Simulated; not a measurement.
# Te: a closer look at a trial structure, part 3 of 4

This session takes a relaxed cell of Te and sets out to repeat the electronic structure at other levels of theory and fit an equation of state.

DFT PBE, scalar-relativistic, plane waves, PAW. Earlier steps stand in the parts before.

**7. The cell scaled to 1.03 of its volume**

File input.yaml:

```yaml
crystal:
  lattice:
    - [3.233849023, -3.2340276971, 0.0]
    - [3.233849023, 3.2340276971, 0.0]
    - [0.0, 0.0, 7.3821808432]
  atoms:
    - { symbol: Te, position: [0.3324523356, -1.70531e-05, 0.3750237854] }
    - { symbol: Te, position: [1.0000170531, 0.6675476644, 0.1249762146] }
    - { symbol: Te, position: [0.6675476644, 1.0000170531, 0.8750237854] }
    - { symbol: Te, position: [-1.70531e-05, 0.3324523356, 0.6249762146] }
basis:
  ecutwfc: 420
kpoints:
  mp_grid: { grid: [8, 8, 6] }
hamiltonian:
  xc: pbe
scf:
  occupations: { method: gaussian, width: 0.01 }
output:
  forces: true
  stress: true
  eigenvalues: true
relax:
  adjacent_minimum: "off"
  f_tol: 0.01
  max_steps: 30
  cell: { stress_tol: 0.1, fix: [volume] }
```

The run is started by

```
$ dft run input.yaml --threads 1 --pin off --max-ram 2560MiB --backend cpu --events-out ev --progress --plain --runs-dir out
```

What it wrote:

```text
Warning: RAYON_NUM_THREADS=1 ignored (pool sized by the plan → 1); use --threads N
Engine: dft, aarch64-unknown-linux-gnu
Pseudopotentials: kind: paw
Pseudopotential: Te, paw, valence charge 16, recommended cutoff 420 eV (normal), Te.paw
Functional definition: PBE
  parameter kappa = 0.804
  parameter beta = 0.06672455060314922
  exchange = pbe_x(kappa = kappa, mu = beta*pi^2/3)
  correlation = pbe_c(beta = beta)
Crystal: 4 atoms, lattice volume = 154.411 Å³
Basis set: ecut = 420 eV, 3017 PW (Γ), exchange–correlation on 64×64×100 points (8 copies of the dense FFT grid, shifted against one another)
Bands: 39, of which v1, the nominal top of the filled ones, is band 32 counted from 1 (31 counted from 0)
Symmetry: 4 space group operations
Space group: C2221 (ITA 20), of the structure as read, at distance tolerance 5.4e-5 Å
k-points: 84 of 384 (time reversal used)
Non-local potential: Te, projectors of the file, l = 0: 2, l = 1: 2, l = 2: 2, l = 3: 2
PAW form: soft (Blöchl's): semilocal exchange-correlation on the pseudo side does not see the compensation charge
PAW one-centre angular grid: Te, 590 points (default); XC on 64 Gauss nodes
Initial density: superposition of atomic densities (neutral atoms: chi_scale 0, normalization atom), corrected by the library's trained network
Initial wavefunctions: pseudopotential atomic-orbital guess
Functional: x = pbe(κ = 0.804, μ = 0.2195149727645171), c = pbe(β = 0.06672455060314922)
SCF iter   1: F=—  HF=-27919.422537 eV  |F-HF|=—  |Δ(HF+E_count)|=         —  Δρ=1.67e-3  dr2=4.54e-3  ethr=1.77e-3  ⟨swp⟩=8.7  Hψ=14725  notcnv=0
preconditioner: auto → Resta (q_TF=auto, 2.356 Å⁻¹)  ε∞=3.9  [insulator: Δε(μ)=0.117 eV  Ē_g=8.634 eV  σ=0.010 eV  W_gap=1.00  n_scr=36 (ndim 8)  ℏωp=14.6 eV  f_vac=0.040  D(μ)=0.00/eV (n_scr^D=0)  ε∞_Penn≈3.9]
SCF iter   2: F=—  HF=-27919.421247 eV  |F-HF|=—  |Δ(HF+E_count)|=   1.29e-3  Δρ=1.02e-3  dr2=1.94e-3  ethr=7.09e-6  ⟨swp⟩=2.2  Hψ=6969  notcnv=0  defer=249
SCF iter   3: F=—  HF=-27919.421197 eV  |F-HF|=—  |Δ(HF+E_count)|=   5.03e-5  Δρ=3.04e-4  dr2=1.60e-4  ethr=3.02e-6  ⟨swp⟩=2.0  Hψ=6054  notcnv=0  defer=249
SCF iter   4: F=—  HF=-27919.421193 eV  |F-HF|=—  |Δ(HF+E_count)|=   3.18e-6  Δρ=1.65e-4  dr2=3.32e-5  ethr=2.50e-7  ⟨swp⟩=3.0  Hψ=5715  notcnv=0  defer=249
SCF iter   5: F=—  HF=-27919.421174 eV  |F-HF|=—  |Δ(HF+E_count)|=   1.93e-5  Δρ=2.50e-5  dr2=1.36e-6  ethr=5.19e-8  ⟨swp⟩=2.0  Hψ=5715  notcnv=0  defer=249
SCF iter   6: F=—  HF=-27919.421176 eV  |F-HF|=—  |Δ(HF+E_count)|=   1.70e-6  Δρ=1.14e-5  dr2=2.08e-7  ethr=2.12e-9  ⟨swp⟩=3.0  Hψ=5715  notcnv=0  defer=249
SCF iter   7: F=-27919.421176 eV  HF=-27919.421176 eV  |F-HF|=2.51e-8  |Δ(HF+E_count)|=   4.89e-8  Δρ=4.81e-6  dr2=2.40e-8  ethr=1.56e-10  ⟨swp⟩=10.8  Hψ=14033  notcnv=0
SCF 1 converged in 7 iterations: F = -27919.421176 eV  dr2 = 2.40e-8
relax step   1: F+E_penalty+E_count = -27919.42117569 eV  Δ(F+E_penalty+E_count) = +0.000e0 eV  max|allowed force component| = 1.402e-1 eV/Å  Δτ_max = 0.0000 Å  P = -1.053 GPa  Ω = 154.411 Å³  fix = [volume]  reactions: volume -1.053 GPa  (7 SCF iters, dr2 threshold 1.00e-7 eV, accepted)
Basis set: ecut = 420 eV, 3001 PW (Γ), exchange–correlation on 64×64×100 points (8 copies of the dense FFT grid, shifted against one another)
Initial density: handed on by an earlier stage of this run
Initial wavefunctions: those handed on with the density
iter 1 solved again at ethr=4.43e-6 eV; its pass at ethr=3.10e-3 eV (dr2=2.83e-3 eV) is discarded
SCF iter   1: F=—  HF=-27919.430927 eV  |F-HF|=—  |Δ(HF+E_count)|=         —  Δρ=1.56e-3  dr2=2.50e-3  ethr=4.43e-6  ⟨swp⟩=3.4  Hψ=18767  notcnv=0
preconditioner: auto → Resta (q_TF=auto, 2.356 Å⁻¹)  ε∞=3.8  [insulator: Δε(μ)=0.105 eV  Ē_g=8.747 eV  σ=0.010 eV  W_gap=1.00  n_scr=36 (ndim 8)  ℏωp=14.6 eV  f_vac=0.051  D(μ)=0.00/eV (n_scr^D=0)  ε∞_Penn≈3.8]
SCF iter   2: F=—  HF=-27919.430624 eV  |F-HF|=—  |Δ(HF+E_count)|=   3.03e-4  Δρ=8.58e-4  dr2=7.76e-4  ethr=3.90e-6  ⟨swp⟩=2.8  Hψ=4501  notcnv=0
SCF iter   3: F=—  HF=-27919.430559 eV  |F-HF|=—  |Δ(HF+E_count)|=   6.52e-5  Δρ=1.11e-4  dr2=2.15e-5  ethr=1.21e-6  ⟨swp⟩=2.0  Hψ=4794  notcnv=0
SCF iter   4: F=—  HF=-27919.430539 eV  |F-HF|=—  |Δ(HF+E_count)|=   1.96e-5  Δρ=4.38e-5  dr2=2.53e-6  ethr=3.36e-8  ⟨swp⟩=2.0  Hψ=5960  notcnv=0
SCF iter   5: F=-27919.430542 eV  HF=-27919.430542 eV  |F-HF|=8.90e-8  |Δ(HF+E_count)|=   2.67e-6  Δρ=6.78e-6  dr2=7.50e-8  ethr=6.25e-10  ⟨swp⟩=7.7  Hψ=15258  notcnv=0
SCF 2 converged in 5 iterations: F = -27919.430542 eV  dr2 = 7.50e-8
relax step   2: F+E_penalty+E_count = -27919.43054208 eV  Δ(F+E_penalty+E_count) = -9.366e-3 eV  max|allowed force component| = 7.931e-2 eV/Å  Δτ_max = 0.0432 Å  P = +0.238 GPa  Ω = 154.411 Å³  energy of the carried Pulay correction = -3.451e-18 eV  fix = [volume]  reactions: volume +0.238 GPa  (5 SCF iters, dr2 threshold 4.00e-7 eV, accepted)
iter 1 solved again at ethr=5.38e-7 eV; its pass at ethr=3.10e-3 eV (dr2=3.44e-4 eV) is discarded
SCF iter   1: F=—  HF=-27919.434035 eV  |F-HF|=—  |Δ(HF+E_count)|=         —  Δρ=6.05e-4  dr2=3.85e-4  ethr=5.38e-7  ⟨swp⟩=3.1  Hψ=17638  notcnv=0
preconditioner: auto → Resta (q_TF=auto, 2.356 Å⁻¹)  ε∞=3.8  [insulator: Δε(μ)=0.111 eV  Ē_g=8.703 eV  σ=0.010 eV  W_gap=1.00  n_scr=36 (ndim 8)  ℏωp=14.6 eV  f_vac=0.050  D(μ)=0.00/eV (n_scr^D=0)  ε∞_Penn≈3.8]
SCF iter   2: F=—  HF=-27919.433988 eV  |F-HF|=—  |Δ(HF+E_count)|=   4.74e-5  Δρ=3.33e-4  dr2=1.20e-4  ethr=5.38e-7  ⟨swp⟩=1.9  Hψ=4143  notcnv=0
SCF iter   3: F=—  HF=-27919.433978 eV  |F-HF|=—  |Δ(HF+E_count)|=   9.80e-6  Δρ=4.32e-5  dr2=3.28e-6  ethr=1.88e-7  ⟨swp⟩=2.0  Hψ=4267  notcnv=0
SCF iter   4: F=—  HF=-27919.433978 eV  |F-HF|=—  |Δ(HF+E_count)|=   1.28e-7  Δρ=1.69e-5  dr2=4.21e-7  ethr=6.14e-10  ⟨swp⟩=7.9  Hψ=16289  notcnv=0
SCF iter   5: F=-27919.433979 eV  HF=-27919.433979 eV  |F-HF|=1.52e-8  |Δ(HF+E_count)|=   3.88e-7  Δρ=2.86e-6  dr2=1.43e-8  ethr=6.14e-10  ⟨swp⟩=5.1  Hψ=11508  notcnv=0
SCF 3 converged in 5 iterations: F = -27919.433979 eV  dr2 = 1.43e-8
relax step   3: F+E_penalty+E_count = -27919.43397855 eV  Δ(F+E_penalty+E_count) = -3.436e-3 eV  max|allowed force component| = 3.992e-3 eV/Å  Δτ_max = 0.0158 Å  P = -0.215 GPa  Ω = 154.411 Å³  energy of the carried Pulay correction = -3.451e-18 eV  fix = [volume]  reactions: volume -0.215 GPa  (5 SCF iters, dr2 threshold 3.93e-7 eV, accepted)
Initial wavefunctions: pseudopotential atomic-orbital guess (no wavefunctions were taken with the density)
iter 1 solved again at ethr=5.17e-7 eV; its pass at ethr=3.10e-3 eV (dr2=3.31e-4 eV) is discarded
SCF iter   1: F=—  HF=-27919.433793 eV  |F-HF|=—  |Δ(HF+E_count)|=         —  Δρ=6.35e-5  dr2=1.54e-7  ethr=5.17e-7  ⟨swp⟩=3.6  Hψ=22962  notcnv=0
eigensolver tolerance schedule: the retry pair's looser diagonalisation over-reported the residual by 2147.08 of it (diagonalisation noise at 0.56 of the residual, at the tolerance the schedule requests for it); recorded, not acted on — ethr = c·dr2/N_el stays at c = 1.0e-1
preconditioner: auto → Resta (q_TF=auto, 2.356 Å⁻¹)  ε∞=3.8  [insulator: Δε(μ)=0.111 eV  Ē_g=8.704 eV  σ=0.010 eV  W_gap=1.00  n_scr=36 (ndim 8)  ℏωp=14.6 eV  f_vac=0.049  D(μ)=0.00/eV (n_scr^D=0)  ε∞_Penn≈3.8]
SCF iter   2: F=—  HF=-27919.433925 eV  |F-HF|=—  |Δ(HF+E_count)|=   1.32e-4  Δρ=3.20e-5  dr2=3.99e-8  ethr=2.40e-10  ⟨swp⟩=3.0  Hψ=6715  notcnv=0
SCF iter   3: F=—  HF=-27919.433972 eV  |F-HF|=—  |Δ(HF+E_count)|=   4.73e-5  Δρ=2.54e-6  dr2=2.56e-9  ethr=6.24e-11  ⟨swp⟩=2.0  Hψ=4230  notcnv=0
SCF iter   4: F=—  HF=-27919.433973 eV  |F-HF|=—  |Δ(HF+E_count)|=   2.54e-7  Δρ=4.95e-7  dr2=4.51e-10  ethr=4.01e-12  ⟨swp⟩=3.0  Hψ=5966  notcnv=0
SCF iter   5: F=-27919.433973 eV  HF=-27919.433973 eV  |F-HF|=2.62e-10  |Δ(HF+E_count)|=   3.46e-9  Δρ=1.64e-7  dr2=5.55e-11  ethr=1.00e-12  ⟨swp⟩=5.0  Hψ=10647  notcnv=0
SCF 4 converged in 5 iterations: F = -27919.433973 eV  dr2 = 5.55e-11
relax step   4: F+E_penalty+E_count = -27919.43397253 eV  Δ(F+E_penalty+E_count) = +6.020e-6 eV  max|allowed force component| = 3.986e-3 eV/Å  Δτ_max = 0.0000 Å  P = -0.214 GPa  Ω = 154.411 Å³  fix = [volume]  reactions: volume -0.214 GPa  stress off target by 6.33e-2 GPa on what of the cell is left free  SCF on the basis re-selected at this cell (its energy is not comparable with the rows above)  (5 SCF iters)
basis re-selected at this cell: Δ(F+E_penalty+E_count) = +6.020e-6 eV, ΔP = +0.000 GPa vs the last step (what re-selecting the basis moved, of the pressure what is left beyond the Pulay correction that the steps carried, after the strain that the cell walked since its last selection, with what the two solves' SCF thresholds leave and, on support functions, any second-order correction that the steps lacked; it is no measure of the basis error at this ecutwfc). This SCF's stress stands 6.33e-2 GPa from its target on what of the cell is left free (relax.cell.stress_tol is 1.00e-1 GPa) and its largest allowed force component is 3.99e-3 eV/Å (relax.f_tol is 1.00e-2 eV/Å): within both
SCF converged after 5 iterations
Free energy (F): -27919.433973 eV
Harris-Foulkes:  -27919.433973 eV  (|F-HF|=2.62e-10)
Internal energy: -27919.433973 eV  (E = F + TS)
E sigma→0 (E₀):  -27919.433973 eV
Fermi energy:    6.863465 eV
--- Per-component energies (eV) ---
  E_band       = -1169.111045
  E_kinetic    = 718.075062
  E_local      = -5748.222776  (includes V_loc(G=0)·N_el)
  E_nonlocal   = -1241.416293
  E_hartree    = 3516.985046
  E_xc         = -494.548378
  E_vxc        = -412.785613  (∫ρ·V_xc dr)
  E_paw        = -18648.589891  (= ΣΔE_a)
  E_vpaw       = -1518.730969  (= ΣTr[D̂ρ^β])
  E_aug_tail   = -0.000770  (compensation charges beyond the density's cutoff)
  E_ewald      = -6021.715972
  E_smearing   = -0.000000  (= −TS)
  E_closure    = 0.000000  (closes the sum)
  Σ components = -27919.433973   (vs F -27919.433973, Δ=0.00e0)
--- Forces (eV/Å), atoms counted from 1 ---
  atom   1  Te    -0.00398623     0.00379465    -0.00017231
  atom   2  Te     0.00398623     0.00379465     0.00017231
  atom   3  Te     0.00398623    -0.00379465    -0.00017231
  atom   4  Te    -0.00398623    -0.00379465     0.00017231
  max |Σ_I F_I| component: 1.73e-18 eV/Å
--- Stress (GPa, compression-positive) ---
       -0.183023       0.000000       0.000000
        0.000000      -0.182283      -0.000000
        0.000000      -0.000000      -0.277622
  P = ⅓ Tr σ = -0.2143 GPa (-2.143 kbar)
--- Band table (eV; the first three rows and the last of 84) ---
  k-point 0: bands = ["-30.3634", "-30.3275", "-30.3275", "-30.3231", "-30.2689", "-30.2570", "-30.2570", "-30.2069", "-30.1204", "-30.1204", "-30.1153", "-30.1144", "-30.0614", "-30.0563", "-30.0563", "-30.0551", "-30.0425", "-30.0139", "-30.0139", "-30.0011", "-6.2589", "-4.3056", "-4.3052", "-1.7280", "2.8608", "4.1467", "4.1467", "4.4726", "4.8544", "4.8545", "5.7514", "6.5177", "7.0002", "7.9670", "7.9673", "10.4593", "10.7766", "12.6280", "12.8523"]
  k-point 1: bands = ["-30.3621", "-30.3353", "-30.3226", "-30.3221", "-30.2686", "-30.2614", "-30.2497", "-30.2096", "-30.1202", "-30.1199", "-30.1157", "-30.1148", "-30.0611", "-30.0571", "-30.0558", "-30.0551", "-30.0410", "-30.0192", "-30.0097", "-30.0014", "-6.2001", "-4.8623", "-3.7035", "-1.8217", "2.8335", "3.6289", "4.5001", "4.6047", "4.8066", "5.0626", "5.6812", "6.5093", "7.0337", "7.8345", "8.1637", "10.1086", "10.9983", "12.7589", "12.8124"]
  k-point 2: bands = ["-30.3582", "-30.3441", "-30.3214", "-30.3200", "-30.2675", "-30.2641", "-30.2395", "-30.2172", "-30.1193", "-30.1188", "-30.1167", "-30.1159", "-30.0603", "-30.0580", "-30.0554", "-30.0551", "-30.0369", "-30.0251", "-30.0063", "-30.0023", "-6.0250", "-5.3461", "-3.0974", "-2.1002", "2.8196", "3.2029", "4.5671", "4.6603", "5.0976", "5.3844", "5.5157", "6.2255", "7.3820", "8.0092", "8.1663", "9.3551", "11.5896", "12.6655", "12.9549"]
  k-point 83: bands = ["-30.3504", "-30.3504", "-30.3197", "-30.3197", "-30.2670", "-30.2670", "-30.2274", "-30.2274", "-30.1177", "-30.1177", "-30.1174", "-30.1174", "-30.0594", "-30.0594", "-30.0557", "-30.0557", "-30.0340", "-30.0340", "-30.0014", "-30.0014", "-5.0434", "-5.0434", "-3.1418", "-3.1418", "2.5043", "2.5043", "2.8123", "2.8123", "4.9396", "4.9396", "6.0573", "6.0573", "7.7660", "7.7660", "8.7588", "8.7588", "13.2618", "13.2618", "15.6227"]
--- Relaxed structure (3 steps of the walk, 3 accepted, 1 SCFs on fresh bases) ---
  F+E_penalty+E_count = -27919.43397253 eV   max|allowed force component| = 3.986e-3 eV/Å   (the final SCF, on the basis selected at the relaxed cell)
  cell:  # Å, volume = 154.4110 Å³
    - [3.243460311062924, -3.2435394150694865, -1.48458362825577e-32]
    - [3.243460311062924, 3.2435394150694865, 7.648156327825312e-33]
    - [-8.215376583662806e-33, 2.567305182394627e-32, 7.338721175301742]
  atoms:
    - { symbol: Te, position: [0.3264736383773371, 5.762884859566997e-6, 0.37500390372910114] }
    - { symbol: Te, position: [0.9999942371151402, 0.6735263616226626, 0.12499609627089883] }
    - { symbol: Te, position: [0.6735263616226626, 0.9999942371151402, 0.8750039037291012] }
    - { symbol: Te, position: [5.762884859566997e-6, 0.3264736383773371, 0.6249960962708988] }
```

Wall time 3.1 min (1 thread of Arm Neoverse V1, shared host); peak memory 0.6 GiB.

The steps of the relaxation:

```csv
step,energy from step 1 (eV/cell),largest force component (eV/Å),pressure (GPa),volume (Å³)
1,0.0000,0.1402,-1.05,154.41
2,-0.0094,0.0793,0.24,154.41
3,-0.0128,0.0040,-0.21,154.41
4,-0.0128,0.0040,-0.21,154.41
```

Step 1 is the start. Step 4 repeats the geometry before it on a plane-wave basis chosen anew for that cell, so its energy need not be comparable with the rows above.

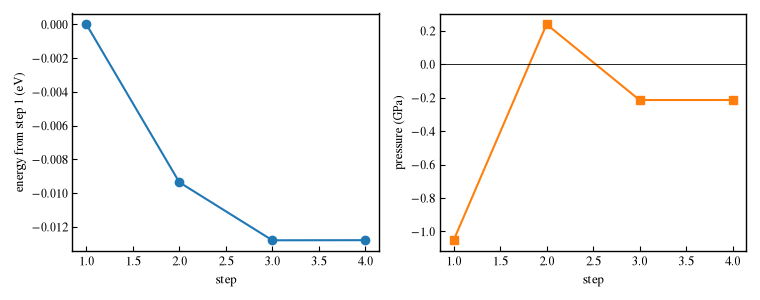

Energy and pressure along the relaxation.

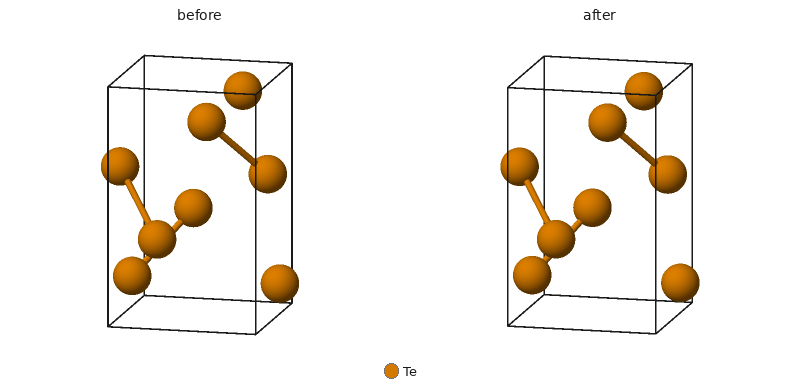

Before and after, at one scale. The change is too small to see at this scale.

|  | before | after | change |
| --- | --- | --- | --- |
| a (Å) | 4.573 | 4.587 | +0.3 % |
| b (Å) | 4.573 | 4.587 | +0.3 % |
| c (Å) | 7.382 | 7.339 | -0.6 % |
| volume (Å³/atom) | 38.60 | 38.60 | 0.0 % |
| shortest distance (Å) | 2.834 | 2.802 | -1.1 % |
| space group (0.01 Å) | P4_122 | P4_122 | same |

(Continued in part 4 of 4.)
